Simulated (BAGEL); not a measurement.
# [CH6NSi2]− (SMILES C1[SiH2][N-][SiH2]1): HF/6-31G(d) (density fitting with qzvpp-jkfit, spherical functions)

Aim: the vertical singlet–triplet gap of [CH6NSi2]− at HF/6-31G* (density fitting with qzvpp-jkfit, spherical functions), from 2 runs. 

The results are computed with BAGEL 1.2.2.

## Step 1: The system as given

[CH6NSi2]− has 10 atoms, charge -1, and is taken as a singlet. SMILES: `C1[SiH2][N-][SiH2]1`. Geometry: relaxed at GFN2-xTB.

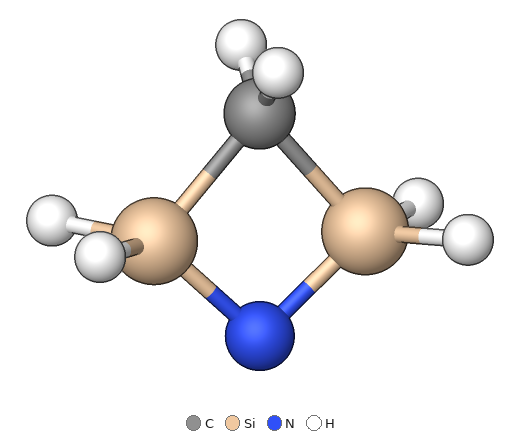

The structure, seen from a chosen angle (carbon grey, silicon light orange, nitrogen blue, hydrogen white).

## Step 2: A single-point energy at HF/6-31G(d) (density fitting with qzvpp-jkfit, spherical functions)

File input.json:

```json
{ "bagel" : [

{
  "title" : "molecule",
  "basis" : "6-31gs.json",
  "df_basis" : "qzvpp-jkfit",
  "angstrom" : true,
  "geometry" : [
    { "atom" : "C", "xyz" : [   -0.814180,    0.521550,   -0.070430 ] },
    { "atom" : "Si", "xyz" : [   -0.278590,   -1.310990,    0.002600 ] },
    { "atom" : "N", "xyz" : [    1.377070,   -0.882450,    0.129230 ] },
    { "atom" : "Si", "xyz" : [    1.070260,    0.803760,    0.068490 ] },
    { "atom" : "H", "xyz" : [   -1.286880,    0.851770,   -0.996300 ] },
    { "atom" : "H", "xyz" : [   -1.418460,    0.880900,    0.763610 ] },
    { "atom" : "H", "xyz" : [   -0.927480,   -2.036330,    1.135660 ] },
    { "atom" : "H", "xyz" : [   -0.740510,   -2.070450,   -1.198320 ] },
    { "atom" : "H", "xyz" : [    1.421510,    1.647480,    1.249930 ] },
    { "atom" : "H", "xyz" : [    1.597250,    1.594770,   -1.084460 ] }
  ]
},
{
  "title" : "hf",
  "charge" : -1
},
{
  "title" : "print",
  "file" : "orbitals.molden",
  "orbitals" : true
}

]}
```

The basis set 6-31G* is read from a file made from the Basis Set Exchange's data (not shown).

Command:

```
$ BAGEL_NUM_THREADS=1 BAGEL input.json > input.out
```

The log of the run:

```text
* using 1 threads per process

  ===============================================================
  ===============================================================

  *** Geometry ***

  { "atom" : "C", "xyz" : [     -1.538577,      0.985587,     -0.133093 ] },
  { "atom" : "Si", "xyz" : [     -0.526459,     -2.477412,      0.004913 ] },
  { "atom" : "N", "xyz" : [      2.602285,     -1.667589,      0.244209 ] },
  { "atom" : "Si", "xyz" : [      2.022498,      1.518886,      0.129427 ] },
  { "atom" : "H", "xyz" : [     -2.431851,      1.609612,     -1.882734 ] },
  { "atom" : "H", "xyz" : [     -2.680501,      1.664660,      1.443014 ] },
  { "atom" : "H", "xyz" : [     -1.752683,     -3.848106,      2.146086 ] },
  { "atom" : "H", "xyz" : [     -1.399361,     -3.912583,     -2.264497 ] },
  { "atom" : "H", "xyz" : [      2.686265,      3.113286,      2.362025 ] },
  { "atom" : "H", "xyz" : [      3.018365,      3.013679,     -2.049332 ] },

  Number of auxiliary basis functions:      516

  Since a DF basis is specified, we compute 2- and 3-index integrals:
    o Being stored without compression. Storage requirement is 0.024 GB

  Number of basis functions:       76
  Number of electrons      :       47

    * METHOD: MOLECULE                             0.29

  *** RHF ***

  === Nuclear Repulsion ===
   216.6938094988

      * DIIS with orbital gradients will be used.

  === RHF iteration (6-31gs.json) ===
      0       -673.29429960          0.02508473           0.07
      1       -673.44142305          0.01982910           0.06
      2       -673.63265174          0.00220730           0.06
      3       -673.63545432          0.00091905           0.06
      4       -673.63593732          0.00012352           0.06
      5       -673.63595601          0.00003492           0.06
      6       -673.63595803          0.00001401           0.06
      7       -673.63595834          0.00000427           0.06
      8       -673.63595837          0.00000188           0.06
      9       -673.63595838          0.00000050           0.06
     10       -673.63595838          0.00000014           0.06
     11       -673.63595838          0.00000007           0.06
     12       -673.63595838          0.00000002           0.07
     13       -673.63595838          0.00000001           0.06
    * SCF iteration converged.

    * Permanent dipole moment:
           (    1.077520,    -0.689914,     0.096249) a.u.

    * METHOD: HF                                   1.07

    * METHOD: PRINT                                0.02

  ===============================================================
```

It took 1.5 s on 1 thread of Arm Neoverse V1, shared host; peak memory 0.12 GiB.

## Step 3: The triplet, same level

File job.json:

```json
{ "bagel" : [

{
  "title" : "molecule",
  "basis" : "6-31gs.json",
  "df_basis" : "qzvpp-jkfit",
  "angstrom" : true,
  "geometry" : [
    { "atom" : "C", "xyz" : [      -0.814180,       0.521550,      -0.070430 ] },
    { "atom" : "Si", "xyz" : [      -0.278590,      -1.310990,       0.002600 ] },
    { "atom" : "N", "xyz" : [       1.377070,      -0.882450,       0.129230 ] },
    { "atom" : "Si", "xyz" : [       1.070260,       0.803760,       0.068490 ] },
    { "atom" : "H", "xyz" : [      -1.286880,       0.851770,      -0.996300 ] },
    { "atom" : "H", "xyz" : [      -1.418460,       0.880900,       0.763610 ] },
    { "atom" : "H", "xyz" : [      -0.927480,      -2.036330,       1.135660 ] },
    { "atom" : "H", "xyz" : [      -0.740510,      -2.070450,      -1.198320 ] },
    { "atom" : "H", "xyz" : [       1.421510,       1.647480,       1.249930 ] },
    { "atom" : "H", "xyz" : [       1.597250,       1.594770,      -1.084460 ] }
  ]
},

{
  "title" : "uhf",
  "charge" : -1,
  "nopen" : 2
},

{
  "title" : "print",
  "file" : "orbitals.molden",
  "orbitals" : true
}

]}
```

The basis set 6-31G* is read from a file made from the Basis Set Exchange's data (not shown).

Command:

```
$ BAGEL_NUM_THREADS=1 BAGEL job.json > job.out
```

The log of the run:

```text
* using 1 threads per process

  ===============================================================
  ===============================================================

  *** Geometry ***

  { "atom" : "C", "xyz" : [     -1.538577,      0.985587,     -0.133093 ] },
  { "atom" : "Si", "xyz" : [     -0.526459,     -2.477412,      0.004913 ] },
  { "atom" : "N", "xyz" : [      2.602285,     -1.667589,      0.244209 ] },
  { "atom" : "Si", "xyz" : [      2.022498,      1.518886,      0.129427 ] },
  { "atom" : "H", "xyz" : [     -2.431851,      1.609612,     -1.882734 ] },
  { "atom" : "H", "xyz" : [     -2.680501,      1.664660,      1.443014 ] },
  { "atom" : "H", "xyz" : [     -1.752683,     -3.848106,      2.146086 ] },
  { "atom" : "H", "xyz" : [     -1.399361,     -3.912583,     -2.264497 ] },
  { "atom" : "H", "xyz" : [      2.686265,      3.113286,      2.362025 ] },
  { "atom" : "H", "xyz" : [      3.018365,      3.013679,     -2.049332 ] },

  Number of auxiliary basis functions:      516

  Since a DF basis is specified, we compute 2- and 3-index integrals:
    o Being stored without compression. Storage requirement is 0.024 GB

  Number of basis functions:       76
  Number of electrons      :       47

    * METHOD: MOLECULE                             0.30

  *** Open-shell HF ***

  === Nuclear Repulsion ===
   216.6938094988

      * DIIS with orbital gradients will be used.

  === UHF iteration (6-31gs.json) ===
      0       -673.06538920          0.04724578           0.13
      1       -673.24582083          0.03856743           0.13
      2       -673.36871954          0.02775314           0.13
      3       -673.48223405          0.00331780           0.13
      4       -673.48810990          0.00154518           0.13
      5       -673.48911714          0.00048875           0.13
      6       -673.48937020          0.00009930           0.13
      7       -673.48942707          0.00003415           0.13
      8       -673.48944433          0.00001655           0.13
      9       -673.48944947          0.00000936           0.14
     10       -673.48945031          0.00000669           0.14
     11       -673.48945055          0.00000512           0.14
     12       -673.48945062          0.00000472           0.14
     13       -673.48945068          0.00000441           0.14
     14       -673.48945075          0.00000398           0.13
     15       -673.48945082          0.00000352           0.13
     16       -673.48945092          0.00000292           0.14
     17       -673.48945100          0.00000201           0.14
     18       -673.48945105          0.00000125           0.13
     19       -673.48945106          0.00000086           0.13
     20       -673.48945107          0.00000053           0.13
     21       -673.48945107          0.00000033           0.13
     22       -673.48945107          0.00000018           0.13
     23       -673.48945107          0.00000012           0.13
     24       -673.48945107          0.00000009           0.13
     25       -673.48945107          0.00000007           0.13
     26       -673.48945107          0.00000005           0.13
     27       -673.48945107          0.00000004           0.13
     28       -673.48945107          0.00000003           0.13
     29       -673.48945107          0.00000002           0.13
     30       -673.48945107          0.00000001           0.13
    * SCF iteration converged.

    * S^2 (UHF) is 2.0162

    * Permanent dipole moment:
           (    0.734666,    -0.468758,     0.065154) a.u.

    * METHOD: UHF                                  4.30

    * METHOD: PRINT                                0.02

  ===============================================================
```

It took 4.8 s on 1 thread of Arm Neoverse V1, shared host; peak memory 0.12 GiB.

## Step 4: Summary of results

Level: HF/6-31G* (density fitting with qzvpp-jkfit, spherical functions).

| quantity | value |
| --- | --- |
| singlet: total energy | -673.63596 Eh |
| singlet: HOMO energy | -3.29 eV |
| singlet: LUMO energy | 8.50 eV |
| singlet: HOMO–LUMO gap (to an unbound level, set by the basis) | 11.79 eV |
| triplet: total energy | -673.48945 Eh |
| triplet: ⟨S²⟩ | 2.016 |
| vertical energy of the triplet above the singlet | 3.987 eV |

In words: At this shape the triplet lies 3.99 eV (385 kJ/mol) above the singlet. For an anion a state so high probably lies above electron detachment.
